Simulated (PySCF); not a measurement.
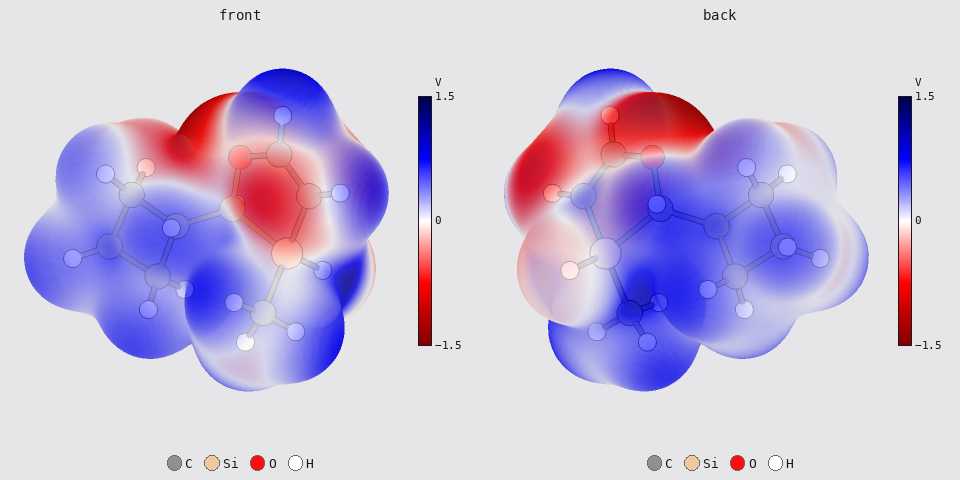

Figure. C$_{8}$H$_{14}$OSi. The molecular electrostatic potential painted on the density surface at 0.002 e/bohr³, seen from the front and from behind; red is negative and blue positive.

Geometry: GFN2-xTB.

The calculation used PBE0/pcSseg-1, SCF density, gas phase, non-relativistic in PySCF 2.14.0.

```yaml
atoms:
  - { symbol: C, position_ang: [2.1292, -0.9628, 1.2869] }
  - { symbol: Si, position_ang: [1.8825, -0.3971, -0.5073] }
  - { symbol: C, position_ang: [2.5136, 1.3083, -0.9230] }
  - { symbol: C, position_ang: [1.4866, 2.0570, -1.3404] }
  - { symbol: O, position_ang: [0.2392, 1.5808, -1.4081] }
  - { symbol: C, position_ang: [0.1014, 0.2289, -0.9331] }
  - { symbol: C, position_ang: [-0.8814, 0.2251, 0.2271] }
  - { symbol: C, position_ang: [-1.3381, -1.1646, 0.7022] }
  - { symbol: C, position_ang: [-2.8046, -0.7459, 0.5115] }
  - { symbol: C, position_ang: [-2.3434, 0.5790, -0.1132] }
  - { symbol: H, position_ang: [3.1836, -1.1344, 1.4777] }
  - { symbol: H, position_ang: [1.7819, -0.2217, 2.0004] }
  - { symbol: H, position_ang: [1.6050, -1.8917, 1.4860] }
  - { symbol: H, position_ang: [2.2649, -1.4818, -1.4286] }
  - { symbol: H, position_ang: [3.5092, 1.7074, -0.8786] }
  - { symbol: H, position_ang: [1.5418, 3.0898, -1.6598] }
  - { symbol: H, position_ang: [-0.3399, -0.3306, -1.7651] }
  - { symbol: H, position_ang: [-0.4827, 0.8448, 1.0322] }
  - { symbol: H, position_ang: [-1.0576, -1.4257, 1.7203] }
  - { symbol: H, position_ang: [-1.0205, -1.9634, 0.0340] }
  - { symbol: H, position_ang: [-3.3906, -1.3893, -0.1415] }
  - { symbol: H, position_ang: [-3.3424, -0.6184, 1.4488] }
  - { symbol: H, position_ang: [-2.5228, 0.6478, -1.1841] }
  - { symbol: H, position_ang: [-2.7267, 1.4785, 0.3631] }
```

Q: Describe the electrostatic potential map.

A: The most negative region (about −1.3 V, or −30 kcal/mol for a unit charge) lies over O5, the most positive (about +1.0 V, or +23 kcal/mol for a unit charge) over Si2. O5 is a likely acceptor of a hydrogen bond.

Time and hardware: the PBE0/pcSseg-1 NMR shielding run behind this (24 atoms in its input) took 76 s of wall time on one thread of Arm Neoverse V2, with a peak memory of 1.1 GiB. The host was shared, so the time is rough.
